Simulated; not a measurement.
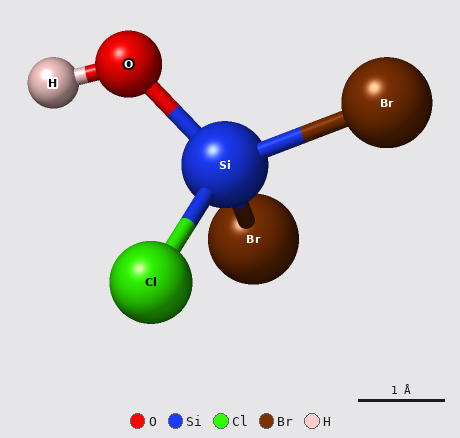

Starting structure of SiHOBr2Cl (coarse preliminary run). A ball-and-stick model, seen from a free direction.

The start comes from a force field.

Computed with an electronic-structure code, RKS PBE-D4/def2-SVP.

Input file:
```yaml
crystal:
  periodic: [false, false, false]
  atoms:
    - {symbol: O, position_ang: [-0.807700, 0.281200, 1.037400]}
    - {symbol: Si, position_ang: [0.147400, 0.094700, -0.266900]}
    - {symbol: Cl, position_ang: [1.729200, -0.895500, 0.478100]}
    - {symbol: Br, position_ang: [-0.804900, -1.138300, -1.759200]}
    - {symbol: Br, position_ang: [0.743000, 2.028500, -1.129300]}
    - {symbol: H, position_ang: [-0.965000, -0.434600, 1.593700]}
basis:
  gaussian: {orbitals: def2-SVP}
hamiltonian: {xc: pbe, dispersion: d4}
relax: {f_tol: 0.03, max_steps: 200}
```

Question: What does the optimiser find from here?

Answer: The atom that moves furthest after the best rigid fit is Cl3 (0.21 Å). By element the largest moves are Cl 0.21 Å, H 0.19 Å, O 0.10 Å, Si 0.07 Å, Br 0.07 Å. Some distances before and after: Si2–Br4 2.157 → 2.227 Å, Si2–Cl3 2.009 → 2.066 Å, O1–H6 0.920 → 0.976 Å, O1–Si2 1.627 → 1.657 Å. Among the angles between lasting bonds that change: O1–Si2–Cl3 102.8° → 111.2°, O1–Si2–Br5 111.9° → 106.0°, Si2–O1–H6 119.7° → 115.6°. The energy falls by 5.93 kcal/mol in 9 accepted moves (10 points after the start). Largest force component: 3.1 eV/Å at the start, 0.018 eV/Å at the end. The line search rejected the trial step at point 9 of the run, counted from 0. The forces were under the threshold at step 8 (counted from 0), but the run went on from there.

History of the run:

```csv
step,"E − E(0), kcal/mol","largest force component, eV/Å",note
0,0.00,3.1360,
1,-5.26,0.4078,
2,-5.78,0.2242,
3,-5.82,0.1283,
4,-5.87,0.1778,
5,-5.90,0.0376,
6,-5.91,0.0615,
7,-5.92,0.1022,
8,-5.93,0.0086,
9,-5.93,0.0465,rejected
10,-5.93,0.0181,
```

The structure at the end:

```xyz
6

O    -0.7946    0.3735    1.0752
Si    0.1932    0.0634   -0.2180
Cl    1.9102   -0.9223    0.3737
Br   -0.8341   -1.1970   -1.7393
Br    0.7147    2.0303   -1.0718
H    -1.1473   -0.4119    1.5340
```

The end point in the same view:

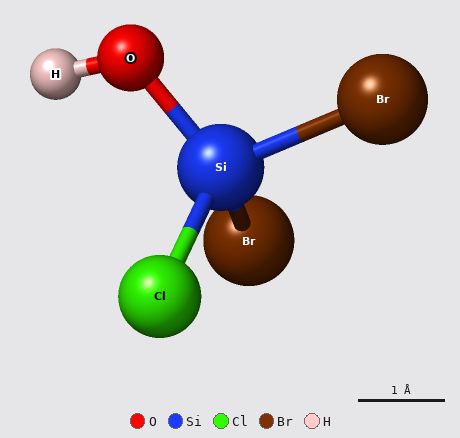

Timing: the run behind this (6 atoms in its input) took 9 s of wall time on 4 threads (processor not recorded). The program was a development build.
